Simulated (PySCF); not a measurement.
**CH7O2PSi2 (SMILES O=CO[SiH2]P[SiH3]): density, localisation and related maps**

```xyz
13

O     0.8455    1.6259    0.3285
C     1.9511    1.1509    0.3606
O     2.2428   -0.0821   -0.0120
Si    0.9469   -1.0706   -0.5988
P    -0.6471   -1.1963    0.9705
Si   -1.9934    0.4916    0.2582
H     2.8487    1.7000    0.7109
H     1.5985   -2.3945   -0.7784
H     0.5317   -0.5043   -1.9135
H    -1.3364   -2.2425    0.2800
H    -1.8841    1.6323    1.2053
H    -1.7132    0.9282   -1.1408
H    -3.3852   -0.0551    0.3197
```

Geometry: PBE0-D3(BJ)/def2-SVP.

Computed with PBE0/pcSseg-1, SCF density, gas phase, non-relativistic in PySCF.

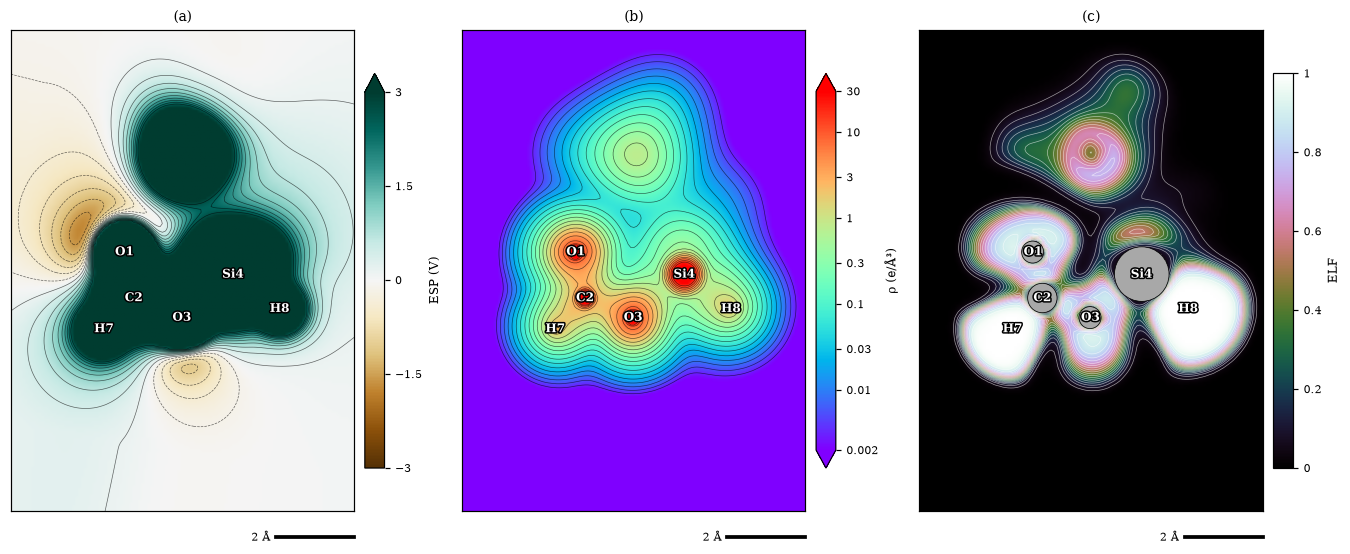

Figure 1. (a) molecular electrostatic potential; (b) electron density; (c) electron localisation function on the plane of atoms O1, C2 and H7. Grey discs cover the atomic cores in the ELF map.

> Describe what can be read from this map.

The section cuts through O, C, Si and H sites. C–O (1.20 Å): the density is about 3.3 e/Å³ at the midpoint; the ELF peaks at about 0.85 between the atoms (a multiple bond). Si–O (1.73 Å): the density is about 0.95 e/Å³ at the midpoint; the ELF peaks at about 0.90 between the atoms, as expected for a shared but strongly polarised pair. C–H (1.11 Å): ρ at the midpoint is about 2 e/Å³; the ELF climbs to about 1 towards the hydrogen, as it does in any bond to H; an ordinary covalent bond to hydrogen. C–O (1.32 Å): ρ is about 2.5 e/Å³ halfway; the ELF peaks at about 0.85 between the atoms (a shared but strongly polarised pair). Si–H (1.49 Å): the density is about 0.81 e/Å³ at the midpoint; the ELF climbs to about 1 towards the hydrogen. The ELF also peaks beside O3 and O1, away from the bonds: lone-pair regions. In this plane, outside the dense part of the molecule, the potential is most negative (−1.7 V) near O1.

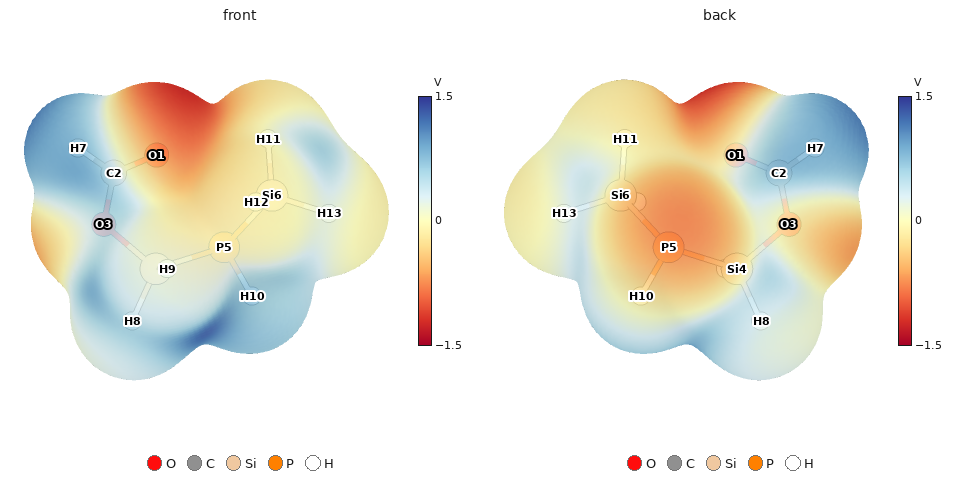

Figure 2. The molecular electrostatic potential painted on the density surface at 0.001 e/bohr³, seen from the front and from behind; red is negative and blue positive.

> Which sites attract a positive test charge, and which a negative one?

A positive charge is drawn to the negative regions and a negative charge to the positive ones. The most negative region (about −1.2 V) lies over O1, the most positive (about +1.2 V) over Si4. O1 is a likely acceptor of a hydrogen bond.

The PBE0/pcSseg-1 NMR shielding run behind this (13 atoms in its input) took 20 s of wall time on one thread of Arm Neoverse V2, with a peak memory of 0.95 GiB. The host was shared with other jobs, which can slow a run.
